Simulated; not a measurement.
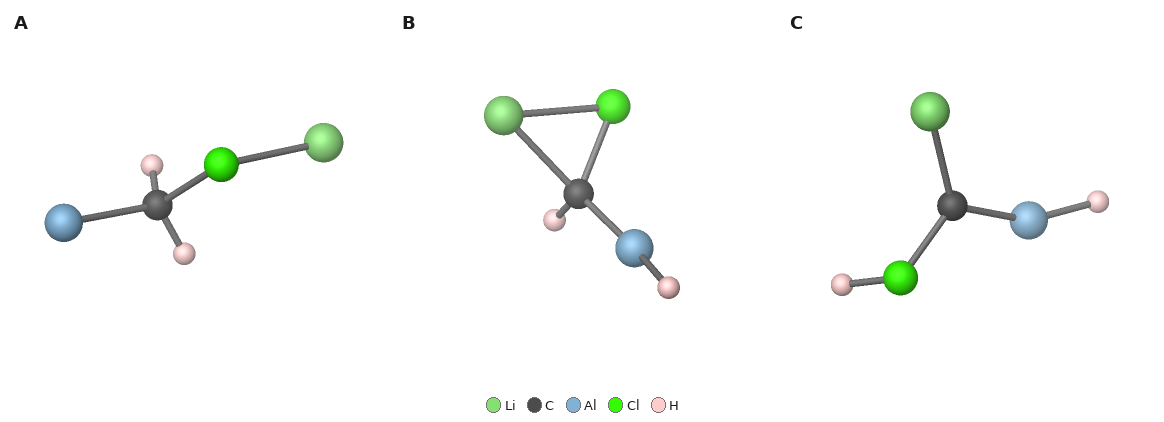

3 stationary structures of one formula. The species has charge +1 and is a spin singlet. Geometries: PBE0-D4/def2-TZVP. Electronic energies: RHF-CCSD(T) (frozen core)/def2-TZVPP, without zero-point energy. No frequency run is at hand to confirm each as a minimum.

Which is lowest in energy, and by how much?

A is lowest (Cs); B lies 28.1 kcal/mol above it (C1), C lies 99.9 kcal/mol above it (C1).

Run times: 3 timed runs behind this (CCSD(T)/def2-TZVPP; inputs of 6 atoms) took 9.5 to 13 s of wall time each, on 2 threads of Intel Xeon 6975P-C. The hosts were shared, so the times are rough. The program was a development build.
